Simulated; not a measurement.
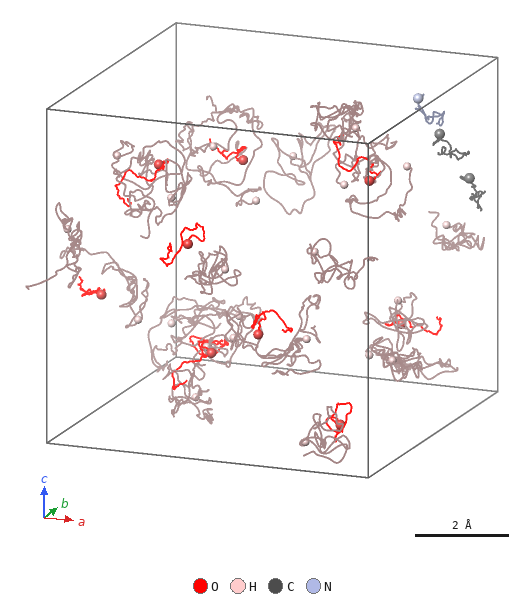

First-principles dynamics of a periodic cell with 10 H2O + 1 CH3CN at 0.863 g/cm³, 300 fs long. It starts from the last geometry of an earlier run, with fresh velocities. Lines trace each atom's path, in the colour of its element; spheres stand at the starting positions. Seen slightly off an axis in the simulation cell.

Level of theory: DFT LDA, scalar-relativistic, plane waves, PAW. Settings: plane-wave cutoff 420 eV; k-point mesh 1 × 1 × 1; Fermi-Dirac smearing 0.05 eV; Langevin thermostat (NVT); set temperature 1000 K; time step 0.75 fs; friction 0.05 per fs.

> What do the traces tell about the motion?

In the second half of the run the atoms are, in the root-mean-square, this far from where they began (common drift taken out): H 1.18 Å, O 0.76 Å, N 0.59 Å, C 0.58 Å. The heavy atoms stay within a fraction of a molecule's size of their starting places; so short a run doesn't tell a liquid from a solid. Bond changes: one H–O bond forms at about 46 fs; one H–O bond breaks at about 57 fs. The mean temperature in the second half is 1080 K (standard deviation 147 K). The potential energy still changes at the end, so equilibrium isn't shown. The potential energy in the second half lies on average 28.3 meV per atom above the first frame.

Limits of the set-up: the periodic images lie only 7.5 Å apart, so the values are limited by the cell's size.

The LDA dynamics run behind this (36 atoms in its input) took 15 min of wall time on one thread of Arm Neoverse V1, with a peak memory of 0.44 GiB. Command: `dft run input.yaml --threads 1 --pin off --max-ram 3072MiB --backend cpu --events-out ev --progress --plain --runs-dir out`. The host was shared with other jobs. The program was a development build.
